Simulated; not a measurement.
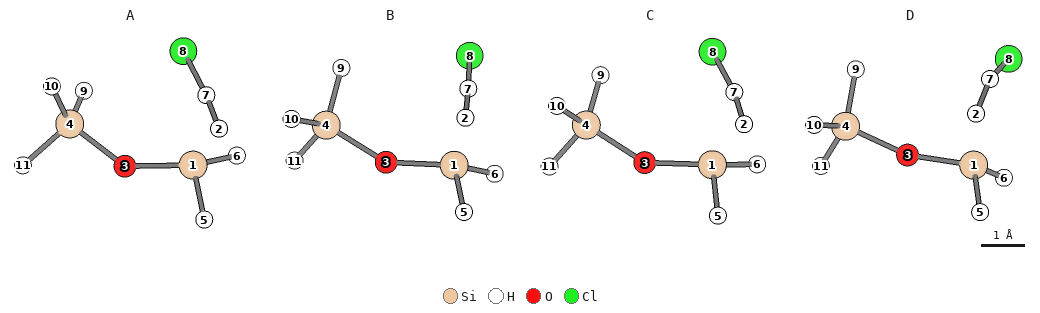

4 geometries from one constrained relaxation of Si$_{2}$H$_{7}$OCl, in shuffled order. Style: ball-and-stick. Shown at a tilt.

The reaction that was planned forms Si1–Cl8, H2–H7 and breaks Si1–H2, H7–Cl8 (atoms numbered from 1 in input order).

Method: RKS PBE0-D4/def2-SVP. Settings: held fixed: the distance between atoms 1 (Si) and 8 (Cl), the distance between atoms 2 (H) and 7 (H), the distance between atoms 1 (Si) and 2 (H), the distance between atoms 7 (H) and 8 (Cl), counting from 1; force threshold 0.04 eV/Å; at most 150 steps.

> Order the frames from highest to lowest energy.

D, B, C, A. They are steps 0, 5, 9, 15, at +0.518 eV, +0.155 eV, +0.058 eV relative to the last. The atom that moves furthest after the best rigid fit is Cl8 (1.14 Å). By element the largest moves are Cl 1.14 Å, H 1.02 Å, O 0.27 Å, Si 0.15 Å. Near-neighbour distances that change, for instance: Si4–Cl8 4.121 → 3.205 Å, Si1–H7 2.269 → 1.961 Å, O3–Si4 1.637 → 1.691 Å, Si1–H5 1.458 → 1.488 Å. Bond angles that change, for instance: Si1–O3–Si4 164.1° → 142.4°, O3–Si1–H6 109.2° → 123.2°, O3–Si1–H5 110.1° → 104.6°. Over 14 accepted moves (15 points after the start) the energy falls by 0.518 eV. The largest force component left free by the constraints goes from 0.7 to 0.02 eV/Å. The line search rejected the trial step at point 12 of the run, counted from 0.

The PBE0-D4/def2-SVP run behind this (11 atoms in its input) took 45 s of wall time on 4 threads of AMD EPYC. Command: `dft run in.yaml --threads 4 --pin off --events-out ev --progress --plain --max-ram 9574MiB`. The host was shared with other jobs. The program was a development build.
